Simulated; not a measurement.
## Molecular dynamics, with input and output: Al (part 1 of 3)

- system: Al (defect cell, 33 atoms in the cell)
- method: DFT LDA, scalar-relativistic, plane waves, PAW, PAW set soft_1, no spin polarisation

It belongs to a series of runs on one base structure; here: dynamics from the last frame of the run before. Figures and captions count atoms from 1; the log counts them from 0 in places.

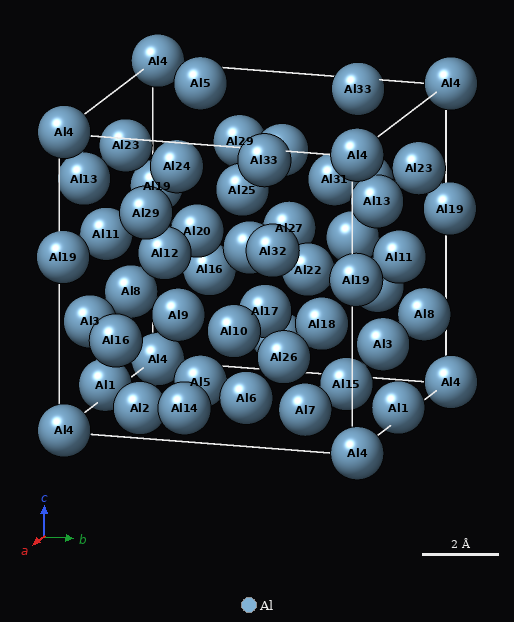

The input geometry (spheres-only view of the cell of the calculation, seen slightly off an axis; atoms are numbered from 1 in the order of the input).

### The input
```yaml
crystal:
  lattice:
    - [8.1, 0.0, 0.0]
    - [0.0, 8.1, 0.0]
    - [0.0, 0.0, 8.1]
  atoms:
    - { symbol: Al, position: [0.5139618, 0.0017035, 0.04212626] }
    - { symbol: Al, position: [0.75972333, 0.19855119, 0.03776676] }
    - { symbol: Al, position: [0.72397928, 0.0170547, 0.30554486] }
    - { symbol: Al, position: [0.01703294, 0.02230448, 0.01073438] }
    - { symbol: Al, position: [0.26003998, 0.24547365, 0.0100653] }
    - { symbol: Al, position: [0.50730693, 0.48093267, 0.03293719] }
    - { symbol: Al, position: [0.70703436, 0.74583909, 0.06157435] }
    - { symbol: Al, position: [0.24215752, 0.00338592, 0.28981609] }
    - { symbol: Al, position: [0.47189405, 0.23784799, 0.28463536] }
    - { symbol: Al, position: [0.71335759, 0.50460691, 0.30787202] }
    - { symbol: Al, position: [0.51713543, 0.00641619, 0.54879887] }
    - { symbol: Al, position: [0.75680538, 0.2817785, 0.56262253] }
    - { symbol: Al, position: [0.74474043, 0.00321931, 0.78793151] }
    - { symbol: Al, position: [0.02692672, 0.43621599, 0.11881233] }
    - { symbol: Al, position: [0.29664518, 0.75532309, 0.05006772] }
    - { symbol: Al, position: [-0.0017767, 0.1926649, 0.32080154] }
    - { symbol: Al, position: [0.28589572, 0.47446618, 0.27083451] }
    - { symbol: Al, position: [0.49661516, 0.73555797, 0.29872404] }
    - { symbol: Al, position: [-0.00424941, 0.01192087, 0.58589999] }
    - { symbol: Al, position: [0.25870064, 0.23432261, 0.51542418] }
    - { symbol: Al, position: [0.501936, 0.49115091, 0.53637031] }
    - { symbol: Al, position: [0.69623676, 0.75204643, 0.5288244] }
    - { symbol: Al, position: [0.26858072, -0.00692062, 0.78478242] }
    - { symbol: Al, position: [0.51983463, 0.24804862, 0.79435604] }
    - { symbol: Al, position: [0.72994005, 0.53888797, 0.78873236] }
    - { symbol: Al, position: [-0.01597877, 0.76151159, 0.30489475] }
    - { symbol: Al, position: [0.03073855, 0.47496415, 0.48850997] }
    - { symbol: Al, position: [0.25760138, 0.76395294, 0.53288895] }
    - { symbol: Al, position: [0.01947038, 0.30256969, 0.76282452] }
    - { symbol: Al, position: [0.25778098, 0.52323229, 0.80696179] }
    - { symbol: Al, position: [0.50265342, 0.7803889, 0.78739602] }
    - { symbol: Al, position: [-0.02615952, 0.72000908, 0.65641098] }
    - { symbol: Al, position: [-0.01264702, 0.69604482, 0.96063258] }
basis:
  ecutwfc: 420.0
kpoints:
  mp_grid: { grid: [2, 2, 2] }
hamiltonian:
  xc: lda
  pseudopotentials: { kind: paw, paw: { folder: soft_1 } }
scf:
  occupations: { method: fermi_dirac, width: 0.15 }
  lower_state_search: "off"
md:
  timestep: 2
  n_steps: 300
  ensemble: nvt_langevin
  temperature: 840.0
  initial_velocities: maxwell_boltzmann
  seed: 631720
  friction: 0.005
```

Run on 2 threads of Arm Neoverse V1, 24 GiB of memory available, shared host.

Launched with:
```bash
dft run input.yaml --threads 2 --pin off --max-ram 5120MiB --backend cpu --events-out ev --progress --plain --runs-dir out
```

### Output
```
Warning: md: disabling space-group detection — thermal motion breaks the input geometry's symmetry, so no spatial operation reduces the k-mesh or symmetrises the density; time reversal is kept, so that k and −k are solved as one point where they differ and the mesh holds both, and exact exchange and, on two spinor components, a DFT+U term hold to it where the run has them: on two components no moment then forms, and a state that bears one, which a typed moment (crystal.atoms[].spin; refused beside efield: under a hybrid functional) reaches, can lie lower, under hf by electronvolts; crystal.symmetry.detect: false (a key that needs symmetry detection or time reversal refuses this as the deck is read) with time_reversal: false beside it drops time reversal too
Warning: [file] the record states the generating functional pbe (its physics header spells it `PBE`), which answers neither for hamiltonian.xc's functional nor for the lda family's — results may be inconsistent (PPs are generated against a specific XC)
band count auto-derived: 85 (N_el = 99.0; filled up to band 50; 83 by the electrons, moments and atoms)
Engine: dft, aarch64-unknown-linux-gnu
Pseudopotentials: kind: paw
Pseudopotential: Al, paw, valence charge 3, recommended cutoff 420 eV (normal), [file]
Functional definition: SPW92
  exchange = slater_x
  correlation = pw_c
Crystal: 33 atoms, lattice volume = 531.441 Å³
Basis set: ecut = 420 eV, 10395 PW (Γ)
Bands: 85, of which v1, the nominal top of the filled ones, is band 50 counted from 1 (49 counted from 0)
Symmetry: 1 space group operations
k-points: 8
Non-local potential: Al, projectors of the file, l = 0: 2, l = 1: 2, l = 2: 1
PAW form: soft (Blöchl's): semilocal exchange-correlation on the pseudo side does not see the compensation charge
PAW frozen core: Al, regenerated for the run's functional, and the local potential with it (the file was generated under x = pbe(κ = 0.804, μ = 0.2195149727645171), c = pbe(β = 0.06672455060314922))
PAW one-centre angular grid: Al, 110 points (default); XC on 64 Gauss nodes
Initial density: superposition of atomic densities (chi_scale 0.1, normalization cell)
Initial wavefunctions: pseudopotential atomic-orbital guess
Functional: x = slater, c = lda
SCF iter   1: F=—  HF=-16923.396422 eV  |F-HF|=—  |Δ(HF+E_count)|=         —  Δρ=2.52e-2  dr2=6.30e0  ethr=3.10e-3  ⟨swp⟩=7.5  Hψ=3359  notcnv=0
preconditioner: auto → Kerker (q_TF=auto, 2.062 Å⁻¹)  [metal: Δε(μ)=0.061 eV  Ē_g=6.992 eV  σ=0.150 eV  W_gap=0.10  n_scr=80 (ndim 8)  ℏωp=16.0 eV  f_vac=0.000  D(μ)=10.46/eV (n_scr^D=56)]
SCF iter   2: F=—  HF=-16921.491068 eV  |F-HF|=—  |Δ(HF+E_count)|=    1.91e0  Δρ=1.56e-2  dr2=2.12e0  ethr=3.10e-3  ⟨swp⟩=1.0  Hψ=784  notcnv=0  defer=1
SCF iter   3: F=—  HF=-16920.602682 eV  |F-HF|=—  |Δ(HF+E_count)|=   8.88e-1  Δρ=1.75e-3  dr2=2.08e-2  ethr=2.15e-3  ⟨swp⟩=3.1  Hψ=1185  notcnv=0  defer=3
SCF iter   4: F=—  HF=-16920.593205 eV  |F-HF|=—  |Δ(HF+E_count)|=   9.48e-3  Δρ=2.43e-4  dr2=4.14e-4  ethr=2.10e-5  ⟨swp⟩=2.1  Hψ=1145  notcnv=0  defer=3
SCF iter   5: F=—  HF=-16920.593024 eV  |F-HF|=—  |Δ(HF+E_count)|=   1.81e-4  Δρ=2.83e-5  dr2=7.55e-6  ethr=4.18e-7  ⟨swp⟩=2.1  Hψ=1067  notcnv=0  defer=3
SCF iter   6: F=—  HF=-16920.592983 eV  |F-HF|=—  |Δ(HF+E_count)|=   4.17e-5  Δρ=4.93e-6  dr2=1.88e-7  ethr=7.63e-9  ⟨swp⟩=2.2  Hψ=1019  notcnv=0  defer=7
SCF iter   7: F=-16920.592983 eV  HF=-16920.592983 eV  |F-HF|=2.31e-9  |Δ(HF+E_count)|=   3.92e-8  Δρ=8.80e-7  dr2=6.21e-9  ethr=3.33e-11  ⟨swp⟩=4.0  Hψ=1731  notcnv=0
SCF 1 converged in 7 iterations: F = -16920.592983 eV  dr2 = 6.21e-9
  greatest PAW one-centre occupation: 0.493 electrons in one spin orbital (limit 2), on the Al atom at site 31 (counted from 0), in its partial waves of l = 0
md step     0: t =     0.00 fs  T =   814.5 K  F+E_penalty+E_count = -16920.59298265 eV  E_kin = 3.474509 eV  (7 SCF iters)
Initial density: handed on by an earlier stage of this run
Initial wavefunctions: those handed on with the density
iter 1 solved again at ethr=2.73e-5 eV; its pass at ethr=3.10e-3 eV (dr2=2.71e-2 eV) is discarded
SCF iter   1: F=—  HF=-16920.560895 eV  |F-HF|=—  |Δ(HF+E_count)|=         —  Δρ=1.17e-3  dr2=2.69e-2  ethr=2.73e-5  ⟨swp⟩=1.4  Hψ=3220  notcnv=0
preconditioner: auto → Kerker (q_TF=auto, 2.062 Å⁻¹)  [metal: Δε(μ)=0.052 eV  Ē_g=6.964 eV  σ=0.150 eV  W_gap=0.09  n_scr=80 (ndim 8)  ℏωp=16.0 eV  f_vac=0.000  D(μ)=10.18/eV (n_scr^D=56)]
SCF iter   2: F=—  HF=-16920.556457 eV  |F-HF|=—  |Δ(HF+E_count)|=   4.44e-3  Δρ=6.63e-4  dr2=7.71e-3  ethr=2.72e-5  ⟨swp⟩=1.0  Hψ=680  notcnv=0
SCF iter   3: F=—  HF=-16920.554625 eV  |F-HF|=—  |Δ(HF+E_count)|=   1.83e-3  Δρ=6.45e-5  dr2=3.06e-5  ethr=7.79e-6  ⟨swp⟩=2.8  Hψ=1024  notcnv=0
SCF iter   4: F=—  HF=-16920.554580 eV  |F-HF|=—  |Δ(HF+E_count)|=   4.52e-5  Δρ=1.34e-5  dr2=1.35e-6  ethr=3.09e-8  ⟨swp⟩=2.2  Hψ=1111  notcnv=0
SCF iter   5: F=-16920.554579 eV  HF=-16920.554579 eV  |F-HF|=1.37e-8  |Δ(HF+E_count)|=   2.92e-7  Δρ=1.68e-6  dr2=2.45e-8  ethr=3.33e-11  ⟨swp⟩=2.5  Hψ=2224  notcnv=0
SCF 2 converged in 5 iterations: F = -16920.554579 eV  dr2 = 2.45e-8
md step     1: t =     2.00 fs  T =   803.0 K  F+E_penalty+E_count = -16920.55457925 eV  E_kin = 3.425218 eV  (5 SCF iters)
[... from here on the SCF iterations and repeated set-up lines of each step are left out, up to the last step ...]
SCF 3 converged in 5 iterations: F = -16920.503970 eV  dr2 = 2.92e-8
md step     2: t =     4.00 fs  T =   753.0 K  F+E_penalty+E_count = -16920.50396976 eV  E_kin = 3.211779 eV  (5 SCF iters)
md step     3: t =     6.00 fs  T =   745.2 K  F+E_penalty+E_count = -16920.44790973 eV  E_kin = 3.178602 eV  (5 SCF iters)
md step     4: t =     8.00 fs  T =   752.7 K  F+E_penalty+E_count = -16920.39151249 eV  E_kin = 3.210636 eV  (5 SCF iters)
md step     5: t =    10.00 fs  T =   738.9 K  F+E_penalty+E_count = -16920.34684050 eV  E_kin = 3.151758 eV  (5 SCF iters)
md step     6: t =    12.00 fs  T =   755.3 K  F+E_penalty+E_count = -16920.32313269 eV  E_kin = 3.221865 eV  (5 SCF iters)
md step     7: t =    14.00 fs  T =   729.0 K  F+E_penalty+E_count = -16920.30390802 eV  E_kin = 3.109523 eV  (5 SCF iters)
md step     8: t =    16.00 fs  T =   749.7 K  F+E_penalty+E_count = -16920.28671874 eV  E_kin = 3.198028 eV  (5 SCF iters)
md step     9: t =    18.00 fs  T =   742.4 K  F+E_penalty+E_count = -16920.28298060 eV  E_kin = 3.166686 eV  (5 SCF iters)
md step    10: t =    20.00 fs  T =   720.4 K  F+E_penalty+E_count = -16920.28791248 eV  E_kin = 3.072898 eV  (5 SCF iters)
md step    11: t =    22.00 fs  T =   758.5 K  F+E_penalty+E_count = -16920.29081914 eV  E_kin = 3.235536 eV  (5 SCF iters)
md step    12: t =    24.00 fs  T =   733.0 K  F+E_penalty+E_count = -16920.27870009 eV  E_kin = 3.126844 eV  (5 SCF iters)
md step    13: t =    26.00 fs  T =   731.7 K  F+E_penalty+E_count = -16920.24949723 eV  E_kin = 3.121197 eV  (5 SCF iters)
md step    14: t =    28.00 fs  T =   746.3 K  F+E_penalty+E_count = -16920.20714234 eV  E_kin = 3.183564 eV  (5 SCF iters)
md step    15: t =    30.00 fs  T =   717.8 K  F+E_penalty+E_count = -16920.15475698 eV  E_kin = 3.061927 eV  (5 SCF iters)
md step    16: t =    32.00 fs  T =   686.2 K  F+E_penalty+E_count = -16920.10074068 eV  E_kin = 2.926919 eV  (5 SCF iters)
md step    17: t =    34.00 fs  T =   675.1 K  F+E_penalty+E_count = -16920.04366227 eV  E_kin = 2.879770 eV  (5 SCF iters)
md step    18: t =    36.00 fs  T =   636.2 K  F+E_penalty+E_count = -16919.98556033 eV  E_kin = 2.713570 eV  (5 SCF iters)
md step    19: t =    38.00 fs  T =   633.0 K  F+E_penalty+E_count = -16919.93302958 eV  E_kin = 2.700220 eV  (5 SCF iters)
md step    20: t =    40.00 fs  T =   641.1 K  F+E_penalty+E_count = -16919.88396575 eV  E_kin = 2.734632 eV  (5 SCF iters)
md step    21: t =    42.00 fs  T =   630.6 K  F+E_penalty+E_count = -16919.84778081 eV  E_kin = 2.689842 eV  (5 SCF iters)
md step    22: t =    44.00 fs  T =   620.3 K  F+E_penalty+E_count = -16919.83029473 eV  E_kin = 2.645985 eV  (5 SCF iters)
md step    23: t =    46.00 fs  T =   617.3 K  F+E_penalty+E_count = -16919.83352880 eV  E_kin = 2.633127 eV  (5 SCF iters)
md step    24: t =    48.00 fs  T =   609.6 K  F+E_penalty+E_count = -16919.85669043 eV  E_kin = 2.600202 eV  (5 SCF iters)
md step    25: t =    50.00 fs  T =   668.9 K  F+E_penalty+E_count = -16919.89653755 eV  E_kin = 2.853138 eV  (5 SCF iters)
md step    26: t =    52.00 fs  T =   687.6 K  F+E_penalty+E_count = -16919.95647719 eV  E_kin = 2.932965 eV  (5 SCF iters)
md step    27: t =    54.00 fs  T =   727.3 K  F+E_penalty+E_count = -16920.03239092 eV  E_kin = 3.102253 eV  (5 SCF iters)
md step    28: t =    56.00 fs  T =   799.6 K  F+E_penalty+E_count = -16920.11312858 eV  E_kin = 3.410901 eV  (5 SCF iters)
md step    29: t =    58.00 fs  T =   793.8 K  F+E_penalty+E_count = -16920.18632792 eV  E_kin = 3.386053 eV  (5 SCF iters)
md step    30: t =    60.00 fs  T =   843.9 K  F+E_penalty+E_count = -16920.23775638 eV  E_kin = 3.599611 eV  (5 SCF iters)
md step    31: t =    62.00 fs  T =   811.0 K  F+E_penalty+E_count = -16920.25502081 eV  E_kin = 3.459364 eV  (5 SCF iters)
md step    32: t =    64.00 fs  T =   843.9 K  F+E_penalty+E_count = -16920.24238868 eV  E_kin = 3.599721 eV  (5 SCF iters)
md step    33: t =    66.00 fs  T =   850.6 K  F+E_penalty+E_count = -16920.21048875 eV  E_kin = 3.628149 eV  (5 SCF iters)
md step    34: t =    68.00 fs  T =   836.0 K  F+E_penalty+E_count = -16920.16728905 eV  E_kin = 3.565945 eV  (5 SCF iters)
md step    35: t =    70.00 fs  T =   817.8 K  F+E_penalty+E_count = -16920.12285551 eV  E_kin = 3.488299 eV  (5 SCF iters)
md step    36: t =    72.00 fs  T =   801.2 K  F+E_penalty+E_count = -16920.08482041 eV  E_kin = 3.417487 eV  (5 SCF iters)
md step    37: t =    74.00 fs  T =   769.8 K  F+E_penalty+E_count = -16920.06101201 eV  E_kin = 3.283752 eV  (5 SCF iters)
md step    38: t =    76.00 fs  T =   787.9 K  F+E_penalty+E_count = -16920.06416314 eV  E_kin = 3.361020 eV  (5 SCF iters)
md step    39: t =    78.00 fs  T =   802.8 K  F+E_penalty+E_count = -16920.09268213 eV  E_kin = 3.424576 eV  (5 SCF iters)
md step    40: t =    80.00 fs  T =   815.8 K  F+E_penalty+E_count = -16920.13007584 eV  E_kin = 3.479692 eV  (5 SCF iters)
md step    41: t =    82.00 fs  T =   825.9 K  F+E_penalty+E_count = -16920.16189079 eV  E_kin = 3.522802 eV  (5 SCF iters)
md step    42: t =    84.00 fs  T =   839.1 K  F+E_penalty+E_count = -16920.18758717 eV  E_kin = 3.579370 eV  (5 SCF iters)
md step    43: t =    86.00 fs  T =   869.1 K  F+E_penalty+E_count = -16920.21085417 eV  E_kin = 3.707387 eV  (5 SCF iters)
md step    44: t =    88.00 fs  T =   817.0 K  F+E_penalty+E_count = -16920.21565278 eV  E_kin = 3.484913 eV  (5 SCF iters)
md step    45: t =    90.00 fs  T =   828.7 K  F+E_penalty+E_count = -16920.19755521 eV  E_kin = 3.534705 eV  (5 SCF iters)
md step    46: t =    92.00 fs  T =   810.1 K  F+E_penalty+E_count = -16920.15576229 eV  E_kin = 3.455418 eV  (5 SCF iters)
md step    47: t =    94.00 fs  T =   778.9 K  F+E_penalty+E_count = -16920.09495686 eV  E_kin = 3.322259 eV  (5 SCF iters)
md step    48: t =    96.00 fs  T =   782.4 K  F+E_penalty+E_count = -16920.03060467 eV  E_kin = 3.337431 eV  (5 SCF iters)
md step    49: t =    98.00 fs  T =   742.0 K  F+E_penalty+E_count = -16919.96566289 eV  E_kin = 3.165165 eV  (5 SCF iters)
md step    50: t =   100.00 fs  T =   746.3 K  F+E_penalty+E_count = -16919.89980740 eV  E_kin = 3.183217 eV  (5 SCF iters)
md step    51: t =   102.00 fs  T =   756.2 K  F+E_penalty+E_count = -16919.83788911 eV  E_kin = 3.225789 eV  (5 SCF iters)
md step    52: t =   104.00 fs  T =   737.0 K  F+E_penalty+E_count = -16919.78610364 eV  E_kin = 3.143808 eV  (5 SCF iters)
md step    53: t =   106.00 fs  T =   711.6 K  F+E_penalty+E_count = -16919.75634551 eV  E_kin = 3.035471 eV  (5 SCF iters)
md step    54: t =   108.00 fs  T =   732.1 K  F+E_penalty+E_count = -16919.75380327 eV  E_kin = 3.123010 eV  (5 SCF iters)
md step    55: t =   110.00 fs  T =   790.3 K  F+E_penalty+E_count = -16919.77520693 eV  E_kin = 3.371084 eV  (5 SCF iters)
md step    56: t =   112.00 fs  T =   816.1 K  F+E_penalty+E_count = -16919.80867884 eV  E_kin = 3.481171 eV  (5 SCF iters)
md step    57: t =   114.00 fs  T =   869.0 K  F+E_penalty+E_count = -16919.84942358 eV  E_kin = 3.706584 eV  (5 SCF iters)
md step    58: t =   116.00 fs  T =   891.7 K  F+E_penalty+E_count = -16919.89203960 eV  E_kin = 3.803623 eV  (5 SCF iters)
md step    59: t =   118.00 fs  T =   931.9 K  F+E_penalty+E_count = -16919.94147316 eV  E_kin = 3.975160 eV  (5 SCF iters)
md step    60: t =   120.00 fs  T =   965.9 K  F+E_penalty+E_count = -16920.00425357 eV  E_kin = 4.120174 eV  (5 SCF iters)
md step    61: t =   122.00 fs  T =   999.3 K  F+E_penalty+E_count = -16920.06274067 eV  E_kin = 4.262603 eV  (5 SCF iters)
md step    62: t =   124.00 fs  T =  1015.7 K  F+E_penalty+E_count = -16920.10291655 eV  E_kin = 4.332755 eV  (5 SCF iters)
md step    63: t =   126.00 fs  T =  1022.6 K  F+E_penalty+E_count = -16920.12304325 eV  E_kin = 4.362110 eV  (5 SCF iters)
md step    64: t =   128.00 fs  T =  1032.7 K  F+E_penalty+E_count = -16920.12027668 eV  E_kin = 4.405147 eV  (5 SCF iters)
md step    65: t =   130.00 fs  T =  1050.6 K  F+E_penalty+E_count = -16920.09849381 eV  E_kin = 4.481444 eV  (5 SCF iters)
md step    66: t =   132.00 fs  T =  1026.4 K  F+E_penalty+E_count = -16920.06178443 eV  E_kin = 4.378249 eV  (5 SCF iters)
md step    67: t =   134.00 fs  T =   944.4 K  F+E_penalty+E_count = -16920.01238664 eV  E_kin = 4.028475 eV  (5 SCF iters)
md step    68: t =   136.00 fs  T =   904.8 K  F+E_penalty+E_count = -16919.96037401 eV  E_kin = 3.859582 eV  (5 SCF iters)
md step    69: t =   138.00 fs  T =   879.9 K  F+E_penalty+E_count = -16919.90219804 eV  E_kin = 3.753444 eV  (5 SCF iters)
md step    70: t =   140.00 fs  T =   885.8 K  F+E_penalty+E_count = -16919.83781063 eV  E_kin = 3.778369 eV  (6 SCF iters)
md step    71: t =   142.00 fs  T =   868.2 K  F+E_penalty+E_count = -16919.77846966 eV  E_kin = 3.703390 eV  (5 SCF iters)
md step    72: t =   144.00 fs  T =   811.6 K  F+E_penalty+E_count = -16919.73173416 eV  E_kin = 3.461935 eV  (5 SCF iters)
md step    73: t =   146.00 fs  T =   766.2 K  F+E_penalty+E_count = -16919.69505179 eV  E_kin = 3.268361 eV  (5 SCF iters)
md step    74: t =   148.00 fs  T =   765.0 K  F+E_penalty+E_count = -16919.66614823 eV  E_kin = 3.263165 eV  (5 SCF iters)
md step    75: t =   150.00 fs  T =   808.2 K  F+E_penalty+E_count = -16919.65437017 eV  E_kin = 3.447625 eV  (5 SCF iters)
md step    76: t =   152.00 fs  T =   780.5 K  F+E_penalty+E_count = -16919.66073418 eV  E_kin = 3.329417 eV  (5 SCF iters)
md step    77: t =   154.00 fs  T =   738.4 K  F+E_penalty+E_count = -16919.68852141 eV  E_kin = 3.149827 eV  (5 SCF iters)
md step    78: t =   156.00 fs  T =   761.6 K  F+E_penalty+E_count = -16919.74976596 eV  E_kin = 3.248569 eV  (5 SCF iters)
md step    79: t =   158.00 fs  T =   771.3 K  F+E_penalty+E_count = -16919.83355391 eV  E_kin = 3.290003 eV  (5 SCF iters)
md step    80: t =   160.00 fs  T =   815.3 K  F+E_penalty+E_count = -16919.92615978 eV  E_kin = 3.477925 eV  (6 SCF iters)
md step    81: t =   162.00 fs  T =   857.3 K  F+E_penalty+E_count = -16920.00893920 eV  E_kin = 3.656889 eV  (5 SCF iters)
md step    82: t =   164.00 fs  T =   894.1 K  F+E_penalty+E_count = -16920.06750938 eV  E_kin = 3.813722 eV  (5 SCF iters)
md step    83: t =   166.00 fs  T =   912.2 K  F+E_penalty+E_count = -16920.09161646 eV  E_kin = 3.891035 eV  (5 SCF iters)
md step    84: t =   168.00 fs  T =   902.9 K  F+E_penalty+E_count = -16920.08387719 eV  E_kin = 3.851184 eV  (5 SCF iters)
md step    85: t =   170.00 fs  T =   883.3 K  F+E_penalty+E_count = -16920.05921207 eV  E_kin = 3.767722 eV  (5 SCF iters)
md step    86: t =   172.00 fs  T =   868.6 K  F+E_penalty+E_count = -16920.02041699 eV  E_kin = 3.705205 eV  (5 SCF iters)
md step    87: t =   174.00 fs  T =   912.2 K  F+E_penalty+E_count = -16919.97795396 eV  E_kin = 3.891024 eV  (5 SCF iters)
md step    88: t =   176.00 fs  T =   901.8 K  F+E_penalty+E_count = -16919.94207533 eV  E_kin = 3.846905 eV  (5 SCF iters)
md step    89: t =   178.00 fs  T =   913.7 K  F+E_penalty+E_count = -16919.92026745 eV  E_kin = 3.897384 eV  (5 SCF iters)
md step    90: t =   180.00 fs  T =   929.2 K  F+E_penalty+E_count = -16919.92121190 eV  E_kin = 3.963639 eV  (6 SCF iters)
md step    91: t =   182.00 fs  T =   985.6 K  F+E_penalty+E_count = -16919.94911961 eV  E_kin = 4.203947 eV  (5 SCF iters)
md step    92: t =   184.00 fs  T =  1002.4 K  F+E_penalty+E_count = -16919.99049770 eV  E_kin = 4.275889 eV  (5 SCF iters)
md step    93: t =   186.00 fs  T =  1065.0 K  F+E_penalty+E_count = -16920.03442584 eV  E_kin = 4.542688 eV  (5 SCF iters)
md step    94: t =   188.00 fs  T =  1063.0 K  F+E_penalty+E_count = -16920.07810069 eV  E_kin = 4.534187 eV  (5 SCF iters)
md step    95: t =   190.00 fs  T =  1046.5 K  F+E_penalty+E_count = -16920.12061628 eV  E_kin = 4.464103 eV  (5 SCF iters)
md step    96: t =   192.00 fs  T =   994.0 K  F+E_penalty+E_count = -16920.15711530 eV  E_kin = 4.240022 eV  (5 SCF iters)
md step    97: t =   194.00 fs  T =  1014.9 K  F+E_penalty+E_count = -16920.17790439 eV  E_kin = 4.329120 eV  (5 SCF iters)
md step    98: t =   196.00 fs  T =  1010.4 K  F+E_penalty+E_count = -16920.17066497 eV  E_kin = 4.309875 eV  (5 SCF iters)
md step    99: t =   198.00 fs  T =   993.7 K  F+E_penalty+E_count = -16920.12937102 eV  E_kin = 4.238726 eV  (5 SCF iters)
md step   100: t =   200.00 fs  T =   970.7 K  F+E_penalty+E_count = -16920.05873069 eV  E_kin = 4.140414 eV  (5 SCF iters)
```

Time and hardware: the LDA dynamics run behind this (33 atoms in its input) needed 42 min (wall time) on 2 threads of Arm Neoverse V1. The machine was shared, so the time is rough. The program was a development build.
